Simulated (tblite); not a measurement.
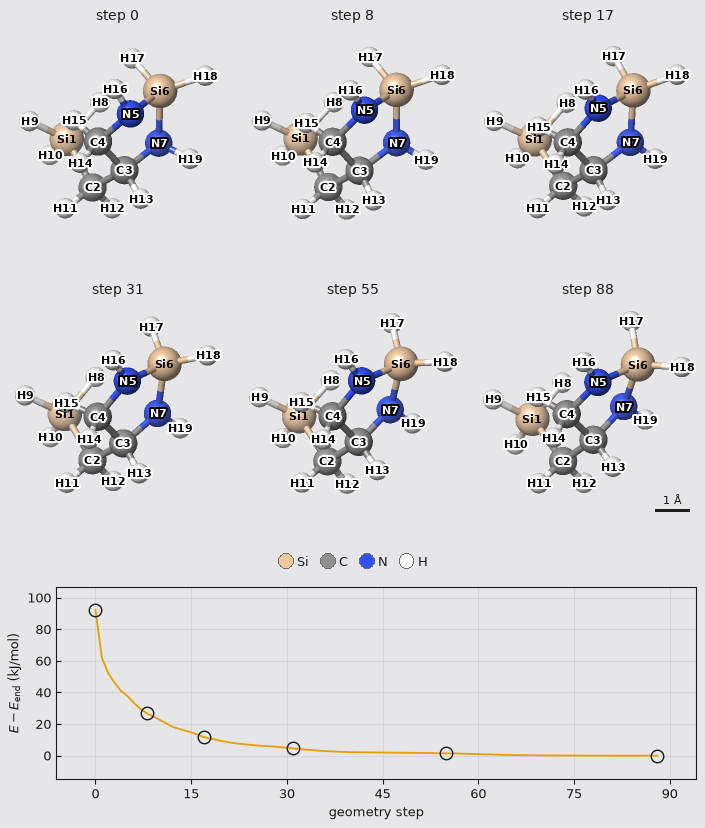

Frames of a relaxation of C3H12N2Si2, marked on the history of the run. A ball-and-stick model, seen from a free direction.

Theory: GFN2-xTB geometry optimisation, gas phase in tblite 0.8.0. 

### What happens along the run?

After 88 geometry steps the energy has fallen by 92.2 kJ/mol. H19 moves most after the best rigid fit: 1.05 Å. Largest moves by element: H 1.05 Å, N 0.36 Å, Si 0.34 Å, C 0.13 Å. Some distances before and after: Si6–N7 1.813 → 1.719 Å, N5–Si6 1.802 → 1.721 Å, N7–H19 1.071 → 1.006 Å, Si1–C2 1.862 → 1.904 Å. Bond angles that change, for instance: Si6–N7–H19 102.0° → 123.9°, C4–N5–Si6 96.7° → 111.5°, Si6–N5–H16 111.3° → 123.6°. From step 0 to 8: H19 moves most (0.24 Å), energy −65.3 kJ/mol. From step 8 to 17: H19 moves most (0.32 Å), energy −15.1 kJ/mol. From step 17 to 31: H atoms move most (0.28 Å), energy −7.21 kJ/mol. From step 31 to 55: H17 moves most (0.25 Å), energy −3.08 kJ/mol. From step 55 to 88: H17 moves most (0.23 Å), energy −1.48 kJ/mol.

Time and hardware: the GFN2-xTB geometry optimisation behind this (19 atoms in its input) took 1.2 s on one thread of Arm Neoverse N1, with a peak memory of 0.18 GiB. The host was shared with other jobs, which can slow a run.
